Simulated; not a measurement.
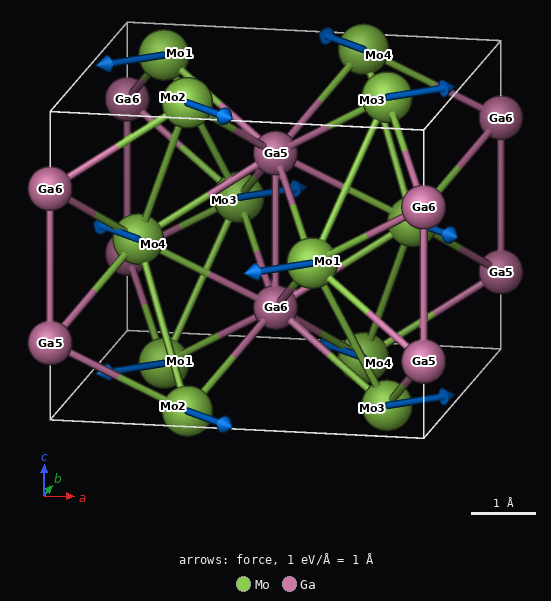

Starting geometry of solid GaMo₂ (a generated structure, set up in I4/mcm) with the computed forces as blue arrows. A ball-and-stick model of the conventional cell (2 times the calculation's cell), seen slightly off an axis. Lengths and directions refer to the drawn axes.

Method: DFT, PAW plane waves, r2SCAN. (plane-wave cutoff 500 eV; k-point mesh 5 × 5 × 5; occupations fermi dirac; smearing width 0.1 eV; no spin polarisation; cell and atoms relaxed; at most 40 steps)

What follows when this structure is relaxed?

It isn't relaxed: the largest force vector, on Mo atoms, is 1.30 eV/Å. The atoms end up moving mostly along the starting forces (cosine between the two patterns 1.00). Over 3 accepted moves (5 points after the start) the energy falls by 75.4 meV per atom. Largest force component: 0.92 eV/Å at the start, 0.00017 eV/Å at the end. The pressure goes from 4.85 to 0.00 GPa. The line search rejected the trial step at point 2 of the run. At 1 point the geometry stayed and the basis and grid were re-selected for the new cell (energy shift of 0.2 meV per atom at most each time). The largest moves relative to the cell, 0.18 Å, are those of Mo1, Mo2, Mo3 and Mo4. Mo1 goes along [−1 −1 0]. Ga stays in place. Cell: a = b 6.006 → 6.050 Å (+0.7 %), c 4.999 → 5.023 Å (+0.5 %). Volume +2.0 %. Some distances before and after: Mo1–Mo3 2.837 → 2.492 Å, Mo1–Mo3 (another image) 2.870 → 3.082 Å, Mo1–Mo2 3.205 → 3.068 Å, Mo1–Ga5 2.563 → 2.636 Å. The space group stays I4/mcm (No. 140).

Cost: the run behind this (6 atoms in its input) needed 89 s of wall time on one thread of Intel Xeon Platinum 8259CL (Skylake/Cascade Lake). The command was `dft run input.yaml --threads 1 --pin off --max-ram 2560MiB --backend cpu --events-out ev --progress --plain --runs-dir out`. The host was shared with other jobs. The program was a development build.
